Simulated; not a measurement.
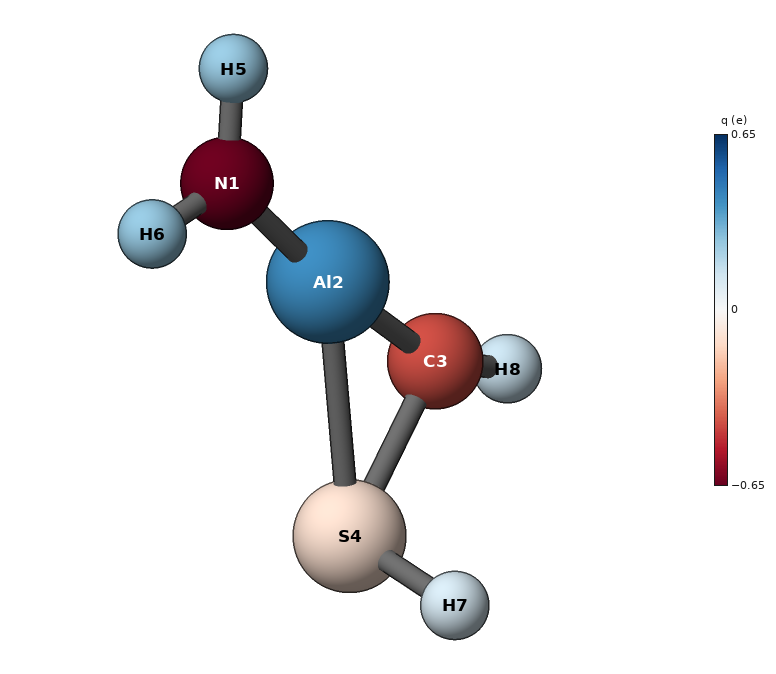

Atoms are coloured by their Mulliken charges. The computed structure is the end point of a PBE0-D4/def2-TZVP optimisation. No frequency run is at hand to confirm it as a minimum. Properties computed with RKS PBE0-D4/def2-TZVP.

List the Mulliken charges.

| atom | value (e) |
| --- | --- |
| N1 | −0.64 |
| Al2 | 0.41 |
| C3 | −0.42 |
| S4 | −0.11 |
| H5 | 0.25 |
| H6 | 0.25 |
| H7 | 0.11 |
| H8 | 0.14 |

Mulliken values depend strongly on the basis set and can even reverse the polarity of a bond.

The PBE0-D4/def2-TZVP run behind this (8 atoms in its input) took 2.3 min of wall time on 2 threads of Arm Neoverse V2. The host was shared with other jobs. The program was a development build.
